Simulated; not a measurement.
```yaml
atoms:
  - { symbol: C, position_ang: [0.5124, -1.6145, -2.6277] }
  - { symbol: Al, position_ang: [-1.8751, 0.5105, 0.0691] }
  - { symbol: Ga, position_ang: [0.4579, 0.0958, -1.6701] }
  - { symbol: N, position_ang: [-1.3875, 0.9150, -1.7882] }
  - { symbol: O, position_ang: [-0.1901, -0.2422, 0.1805] }
  - { symbol: H, position_ang: [-0.4109, -2.1891, -2.4502] }
  - { symbol: H, position_ang: [0.6213, -1.4637, -3.7140] }
  - { symbol: H, position_ang: [1.3629, -2.2319, -2.2971] }
  - { symbol: H, position_ang: [1.5470, 1.2163, -1.6039] }
  - { symbol: H, position_ang: [0.3412, -0.4744, 0.9486] }
  - { symbol: H, position_ang: [-1.3659, 1.9124, -2.0121] }
  - { symbol: H, position_ang: [-1.9768, 0.4740, -2.4978] }
  - { symbol: H, position_ang: [-3.0291, -0.5908, 0.1095] }
  - { symbol: H, position_ang: [-1.9795, 1.8468, 0.9371] }
```

Geometry: r2SCAN-D4/def2-SVP.

The calculation used isolated molecule in a Gaussian basis; Kohn-Sham density functional theory, functional PBE0.

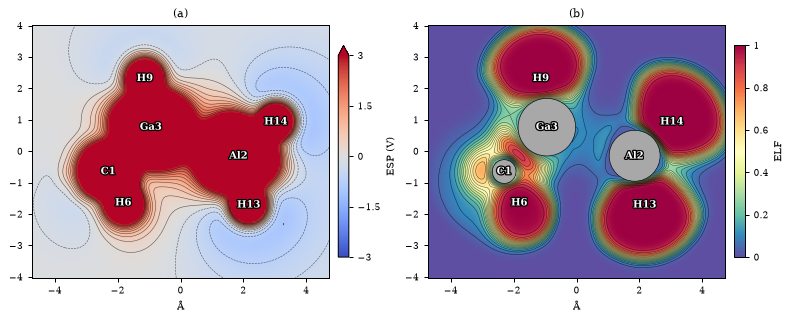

CH₉AlGaNO. (a) molecular electrostatic potential; (b) ELF on the plane of atoms H13, Al2 and H14. Grey discs cover the atomic cores in the ELF map.

**Describe what can be read from this map.**

- The section cuts through C, Al, Ga and H sites.
- C–Ga (1.96 Å): the ELF peaks at about 0.90 in the valence shell of C, 0.7 Å from its nucleus, and is about 0.60 at the midpoint.
- Outside the dense part of the molecule the potential is most negative (−1.0 V) near H13.

The run behind this (14 atoms in its input) took 19 s of wall time on 2 threads of Intel Xeon at 2.5 GHz (Skylake/Cascade Lake). Launch command: `dft run input.yaml --threads 2 --pin off --max-ram 4350MiB --events-out events.jsonl --progress --plain --runs-dir runs`. The host was shared, and the program was a development build.
